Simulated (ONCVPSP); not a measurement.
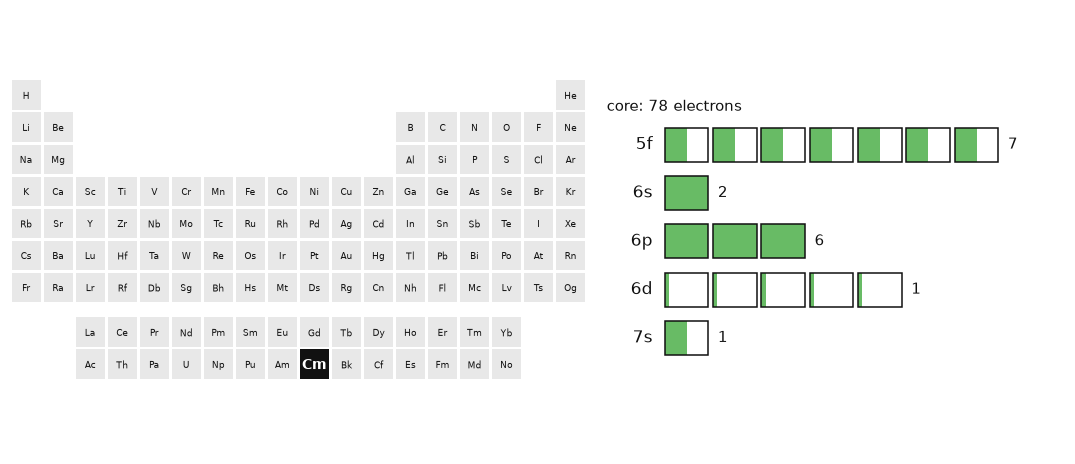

Fig. 1: Left, the place of curium in the periodic table; right, the valence shells of the reference configuration: a box for each of the 2l + 1 orbitals, shaded by the share of the shell that is filled, with the electron count at the right.

Run report: Cm, pseudopotential generation (part 1 of 2)

System: curium (Cm, Z = 96), core [Xe] 4f14 5d10, reference valence 5f7 6s2 6p6 6d1 7s1 (an ion of charge +1), valence charge 18.
Method: ONCV potential, PBE, non-relativistic, made with ONCVPSP 4.0.1.

## Output (extracts)
```
ONCVPSP  (Optimized Norm-Conservinng Vanderbilt PSeudopotential)
scalar-relativistic version 4.0.1

#   n    l    f        energy (Ha)
    1    0    2.00    -4.0333985E+03
    2    0    2.00    -7.0587451E+02
    2    1    6.00    -6.8395477E+02
    3    0    2.00    -1.8057597E+02
    3    1    6.00    -1.6975405E+02
    3    2   10.00    -1.4953549E+02
    4    0    2.00    -4.6762131E+01
    4    1    6.00    -4.1689488E+01
    4    2   10.00    -3.2211160E+01
    4    3   14.00    -1.9017732E+01
    5    0    2.00    -1.0445456E+01
    5    1    6.00    -8.4257856E+00
    5    2   10.00    -4.8651253E+00
    5    3    7.00    -7.5782266E-01
    6    0    2.00    -1.6653242E+00
    6    1    6.00    -1.1036327E+00
    6    2    1.00    -3.3451410E-01
    7    0    1.00    -2.9952830E-01

Reference configufation results
  iterations    24
  all-electron total energy (Ha)   -2.83966928D+04

Begin loop to  construct optimized pseudo wave functions
and semi-local pseudopoentials for all angular momenta

Calculating optimized projector #   1

 for l=   0

    Fraction of norm inside rc  0.972537
    Optimizing pswf for qcut=   5.40 a_B^-1,  ecut=  14.60 Ha
    Residual kinetic energy error=  4.14D-08 Ha

    Energy error per electron        Cutoff
         Ha          eV             Ha
         0.01000     0.27211        6.20
         0.00100     0.02721        8.56
         0.00010     0.00272       10.37
         0.00001     0.00027       11.78

Calculating optimized projector #   2

 for l=   0

    Fraction of norm inside rc  0.112722
    Optimizing pswf for qcut=   5.40 a_B^-1,  ecut=  14.60 Ha
    Residual kinetic energy error=  1.24D-07 Ha

    Energy error per electron        Cutoff
         Ha          eV             Ha
         0.01000     0.27211        5.04
         0.00100     0.02721        8.23
         0.00010     0.00272       10.36
         0.00001     0.00027       12.06

Calculating optimized projector #   1

 for l=   1

    Fraction of norm inside rc  0.910447
    Optimizing pswf for qcut=   4.89 a_B^-1,  ecut=  11.98 Ha
    Residual kinetic energy error=  3.16D-06 Ha

    Energy error per electron        Cutoff
         Ha          eV             Ha
         0.01000     0.27211        3.65
         0.00100     0.02721        5.44
         0.00010     0.00272        9.10
         0.00001     0.00027       11.29

   Wellstate for l =  2  n =  9
     eigenvalue =   1.4655
     asymptotic potential =   1.9655
     half-point radius =  6.2871

Calculating optimized projector #   1

 for l=   2

    Fraction of norm inside rc  0.689814
    Optimizing pswf for qcut=   5.60 a_B^-1,  ecut=  15.69 Ha
    Residual kinetic energy error=  1.05D-09 Ha

    Energy error per electron        Cutoff
         Ha          eV             Ha
         0.01000     0.27211        4.57
         0.00100     0.02721        6.30
         0.00010     0.00272        7.84
         0.00001     0.00027        9.06

Calculating optimized projector #   2

 for l=   2

    Fraction of norm inside rc  0.152782
    Optimizing pswf for qcut=   5.60 a_B^-1,  ecut=  15.69 Ha
    Residual kinetic energy error=  6.92D-08 Ha

    Energy error per electron        Cutoff
         Ha          eV             Ha
         0.01000     0.27211        5.24
         0.00100     0.02721        6.81
         0.00010     0.00272        8.24
         0.00001     0.00027       10.66

   Wellstate for l =  3  n =  7
     eigenvalue =   1.8422
     asymptotic potential =   2.3422
     half-point radius =  3.6133

Calculating optimized projector #   1

 for l=   3

    Fraction of norm inside rc  0.563410
    Optimizing pswf for qcut=   9.68 a_B^-1,  ecut=  46.89 Ha
    Residual kinetic energy error=  5.95D-02 Ha

    Energy error per electron        Cutoff
         Ha          eV             Ha
         0.01000     0.27211       95.87
         0.00100     0.02721      190.88
         0.00010     0.00272      217.10
         0.00001     0.00027      236.53

Calculating optimized projector #   2

 for l=   3

    Fraction of norm inside rc  0.046858
    Optimizing pswf for qcut=   9.68 a_B^-1,  ecut=  46.89 Ha
    Residual kinetic energy error=  1.29D-02 Ha

    Energy error per electron        Cutoff
         Ha          eV             Ha
         0.01000     0.27211       48.45
         0.00100     0.02721       63.19
         0.00010     0.00272      152.21
         0.00001     0.00027      261.49

Construct Vanderbilt / Kleinmman-Bylander projectors

B matrix Hermiticity error, ll=   0
   1   2    4.0588E-09

  Orthonormal projector coefficients  1.6620E+01  1.5681E+00

B matrix Hermiticity error, ll=   2
   1   2    2.9433E-08

  Orthonormal projector coefficients  8.2041E+00  4.4356E-01

B matrix Hermiticity error, ll=   3
   1   2   -7.1653E-09

  Orthonormal projector coefficients -9.1115E+01  1.1117E+01

Model core correction analysis
  based on d2Exc/dn_idn_j

d2excae - all-electron derivatives

   -1.706464D-02   -1.156591D-02   -9.198852D-03   -3.848965D-03
   -1.232204D-03
   -1.156573D-02   -2.130576D-02   -1.965800D-02   -1.039186D-02
   -1.914721D-03
   -9.198686D-03   -1.965796D-02   -1.983740D-02   -1.349070D-02
   -3.045462D-03
   -3.848794D-03   -1.039148D-02   -1.349043D-02   -1.918647D-02
   -1.475856D-02
   -1.231730D-03   -1.913158D-03   -3.042116D-03   -1.475662D-02
   -3.323119D-02

d2excps - pseudofunction derivatives with no core correction

   -3.564958D-02   -1.940788D-02   -1.428226D-02   -4.897756D-03
   -2.064661D-03
   -1.940828D-02   -2.080364D-02   -1.935156D-02   -1.053996D-02
   -1.981468D-03
   -1.428240D-02   -1.935151D-02   -1.959988D-02   -1.359136D-02
   -3.124719D-03
   -4.897630D-03   -1.053957D-02   -1.359106D-02   -1.924472D-02
   -1.482785D-02
   -2.064250D-03   -1.979904D-03   -3.121370D-03   -1.482592D-02
   -3.325489D-02

rms 2nd derivative error    4.579382E-03

rmatch, rhocmatch    1.0898    8.7182

Coarse scan for minimum error
  matrix elements: rms 2nd-derivative errors (mHa)
  column index : amplitude prefactor to rhocmatch
  row index : scale prefactor to rmatch

         1.500  2.000  2.500  3.000  3.500  4.000  4.500  5.000  5.500  6.000

  1.0    3.964  3.786  3.620  3.471  3.340  3.224  3.120  3.025  2.938  2.857
  1.1    3.742  3.513  3.304  3.116  2.950  2.802  2.668  2.547  2.436  2.333
  1.2    3.510  3.230  2.980  2.759  2.564  2.392  2.239  2.102  1.978  1.867
  1.3    3.280  2.959  2.678  2.437  2.231  2.055  1.906  1.780  1.676  1.592
  1.4    3.069  2.723  2.436  2.203  2.019  1.880  1.779  1.713  1.677  1.665
  1.5    2.896  2.556  2.299  2.118  2.006  1.950  1.940  1.965  2.017  2.086
  1.6    2.783  2.489  2.309  2.227  2.220  2.268  2.353  2.461  2.583  2.711
  1.7    2.750  2.547  2.482  2.518  2.619  2.759  2.919  3.087  3.257  3.425
  1.8    2.809  2.731  2.795  2.942  3.133  3.342  3.555  3.764  3.967  4.161
  1.9    2.961  3.023  3.205  3.444  3.702  3.960  4.209  4.446  4.669  4.878

Nelder-Mead iteration
 converged in  30 steps
amplitude prefactor, scale prefactor
   45.2491    0.9973

Optimized Teter model core charge

d2excps - pseudofunction derivatives with core correction

   -1.626727D-02   -1.308739D-02   -1.085000D-02   -4.506180D-03
   -1.290851D-03
   -1.308729D-02   -1.856311D-02   -1.802478D-02   -1.041209D-02
   -1.689738D-03
   -1.084989D-02   -1.802469D-02   -1.885144D-02   -1.353764D-02
   -2.946756D-03
   -4.506012D-03   -1.041164D-02   -1.353730D-02   -1.926197D-02
   -1.480198D-02
   -1.290375D-03   -1.688162D-03   -2.943402D-03   -1.480005D-02
   -3.321682D-02

rms 2nd derivative error    1.011023E-03

Pseudoatom total energy  -95.992377

Diagnostic tests using Vanderbilt-Kleinman-Bylander pseudopotentials
  1 or more projectors used as specified by nproj input data

   l    rcore       rmatch      e in        delta e   norm test  slope test

   0   2.7055549   2.7877014  -1.6653242   0.0000000   1.0000002   1.0000002
   0   2.7055549   2.7877014  -0.2995283   0.0000000   1.0000000   1.0000000

   1   2.6101681   2.6894184  -1.1036327   0.0000001   1.0000001   1.0000002

   2   3.0131448   3.1046304  -0.3345141   0.0000000   1.0000000   1.0000000
   2   3.0131448   3.1046304   1.4654859   0.0000001   1.0000000   1.0000000

   3   1.1029587   1.1364469  -0.7578227   0.0000000   1.0000000   1.0000000
   3   1.1029587   1.1364469   1.8421773   0.0000000   1.0000000   1.0000000

 Testing for bound ghosts
   n   l    E NL Schr. Eq   E Basis Diag.   E Cutoff

       0                      -20.526182     36.24  WARNING - GHOST(-)
   1   0       -1.665324       -1.665311     36.24
   2   0       -0.299528       -0.293174     36.24

       1                      -10.764371     32.89  WARNING - GHOST(-)
   2   1       -1.103633       -1.103622     32.89

       2                       -1.494275     48.83  WARNING - GHOST(-)
   3   2       -0.334514       -0.334347     48.83

   4   3       -0.757823       -0.750468    319.11

 Testing for highly-localized positive-energy ghosts
       l    <radius>/rc     E Basis Diag.   E Cutoff

       0        0.581587        0.706125     36.24  WARNING - GHOST(+)

Test configuration 0

   n   l     f        eae           eps        diff
   1   0  2.0000-4033.39850895
   2   0  2.0000 -705.87450633
   2   1  6.0000 -683.95477269
   3   0  2.0000 -180.57596603
   3   1  6.0000 -169.75405400
   3   2 10.0000 -149.53548818
   4   0  2.0000  -46.76213126
   4   1  6.0000  -41.68948784
   4   2 10.0000  -32.21115969
   4   3 14.0000  -19.01773229
   5   0  2.0000  -10.44545583
   5   1  6.0000   -8.42578558
   5   2 10.0000   -4.86512525
   5   3  7.0000   -0.75782266   -0.75782265    1.29D-08
   6   0  2.0000   -1.66532420   -1.66532416    4.01D-08
   6   1  6.0000   -1.10363268   -1.10363255    1.21D-07
   6   2  1.0000   -0.33451410   -0.33451410    0.00D+00
   7   0  1.0000   -0.29952830   -0.29952830    0.00D+00

    Total energies and differences
      AE_ref= -2.83966928D+04  AE_tst= -2.83966928D+04  dif=  0.00D+00
      PS_ref= -9.59923765D+01  PS_tst= -9.59923765D+01  dif= -4.26D-14
      PSP excitation error=  4.26D-14

Test configuration 1

   n   l     f        eae           eps        diff
   1   0  2.0000-4033.18515793
   2   0  2.0000 -705.66160153
   2   1  6.0000 -683.74183600
   3   0  2.0000 -180.36311663
   3   1  6.0000 -169.54120136
   3   2 10.0000 -149.32264906
   4   0  2.0000  -46.54928590
   4   1  6.0000  -41.47664238
   4   2 10.0000  -31.99831798
   4   3 14.0000  -18.80489404
   5   0  2.0000  -10.23278526
   5   1  6.0000   -8.21313634
   5   2 10.0000   -4.65255299
   5   3  7.0000   -0.54559424   -0.54526133    3.33D-04
   6   0  2.0000   -1.45339097   -1.45329065    1.00D-04
   6   1  6.0000   -0.89217106   -0.89220367   -3.26D-05
   6   2  1.0000   -0.13449222   -0.13458955   -9.73D-05
   7   0  2.0000   -0.13083024   -0.13081909    1.11D-05

    Total energies and differences
      AE_ref= -2.83966928D+04  AE_tst= -2.83969063D+04  dif= -2.14D-01
      PS_ref= -9.59923765D+01  PS_tst= -9.62059441D+01  dif= -2.14D-01
      PSP excitation error= -7.23D-06

Test configuration 2

   n   l     f        eae           eps        diff
   1   0  2.0000-4033.64807946
   2   0  2.0000 -706.12334659
   2   1  6.0000 -684.20367702
   3   0  2.0000 -180.82460519
   3   1  6.0000 -170.00270212
   3   2 10.0000 -149.78413278
   4   0  2.0000  -47.01075490
   4   1  6.0000  -41.93811191
   4   2 10.0000  -32.45977929
   4   3 14.0000  -19.26633675
   5   0  2.0000  -10.69376644
   5   1  6.0000   -8.67406842
   5   2 10.0000   -5.11330485
   5   3  7.0000   -1.00526582   -1.00566836   -4.03D-04
   6   0  2.0000   -1.91177855   -1.91186534   -8.68D-05
   6   1  6.0000   -1.34846060   -1.34836905    9.15D-05
   6   2  1.0000   -0.56297522   -0.56279311    1.82D-04

    Total energies and differences
      AE_ref= -2.83966928D+04  AE_tst= -2.83963010D+04  dif=  3.92D-01
      PS_ref= -9.59923765D+01  PS_tst= -9.56005727D+01  dif=  3.92D-01
      PSP excitation error= -8.90D-06

Test configuration 3

   n   l     f        eae           eps        diff
   1   0  2.0000-4034.03670063
   2   0  2.0000 -706.51290840
   2   1  6.0000 -684.59339942
   3   0  2.0000 -181.21223609
   3   1  6.0000 -170.39040491
   3   2 10.0000 -150.17221582
   4   0  2.0000  -47.39791302
   4   1  6.0000  -42.32527662
   4   2 10.0000  -32.84698815
   4   3 14.0000  -19.65341979
   5   0  2.0000  -11.08001603
   5   1  6.0000   -9.06039390
   5   2 10.0000   -5.49986269
   5   3  7.0000   -1.38917611   -1.38583578    3.34D-03
   6   0  2.0000   -2.28822769   -2.28718468    1.04D-03
   6   1  6.0000   -1.71597366   -1.71560636    3.67D-04

    Total energies and differences
      AE_ref= -2.83966928D+04  AE_tst= -2.83955770D+04  dif=  1.12D+00
      PS_ref= -9.59923765D+01  PS_tst= -9.48766175D+01  dif=  1.12D+00
      PSP excitation error=  7.84D-06

Test configuration 4

   n   l     f        eae           eps        diff
   1   0  2.0000-4033.49229213
   2   0  2.0000 -705.97004347
   2   1  6.0000 -684.05033935
   3   0  2.0000 -180.67032343
   3   1  6.0000 -169.84844961
   3   2 10.0000 -149.63017434
   4   0  2.0000  -46.85626372
   4   1  6.0000  -41.78362409
   4   2 10.0000  -32.30533356
   4   3 14.0000  -19.11181672
   5   0  2.0000  -10.53958786
   5   1  6.0000   -8.52004632
   5   2 10.0000   -4.95980605
   5   3  7.0000   -0.85171816   -0.84857516    3.14D-03
   6   0  2.0000   -1.75544424   -1.75461091    8.33D-04
   6   1  6.0000   -1.18811016   -1.18820964   -9.95D-05
   7   0  2.0000   -0.33629499   -0.33618930    1.06D-04

    Total energies and differences
      AE_ref= -2.83966928D+04  AE_tst= -2.83966454D+04  dif=  4.74D-02
      PS_ref= -9.59923765D+01  PS_tst= -9.59446053D+01  dif=  4.78D-02
      PSP excitation error= -3.77D-04
```

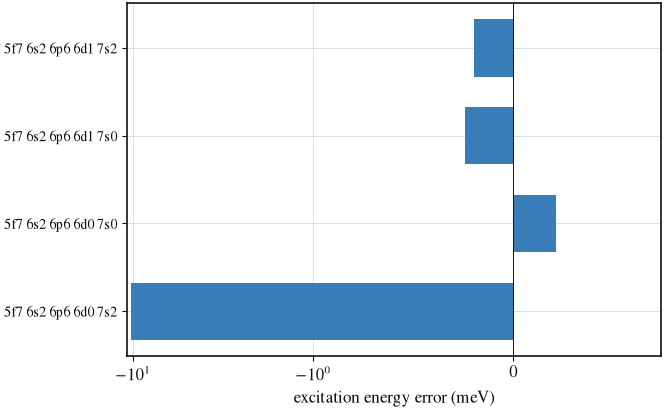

Fig. 2: Errors, all-electron minus pseudo, of the energies of valence configurations relative to the unpolarised reference 5f7 6s2 6p6 6d1 7s1.

- Worst configuration: 5f7 6s2 6p6 6d0 7s2 (charge +1): the error is -10 meV on an all-electron energy of +1.29 eV relative to the reference, or 0.8 %.
- Configurations within 10 meV and within 50 meV: 3 and 4 of 4. The potential isn't sound: its ghost test gives GHOST(-) flagged for s at -558.5 eV, p at -292.9 eV, d at -40.7 eV; GHOST(+) flagged for s at 19.2 eV.

(Continued in part 2.) Outcome of the run: generated, with a ghost state.

The ONCVPSP run behind this took 15 s (wall time) on one thread (processor not recorded).
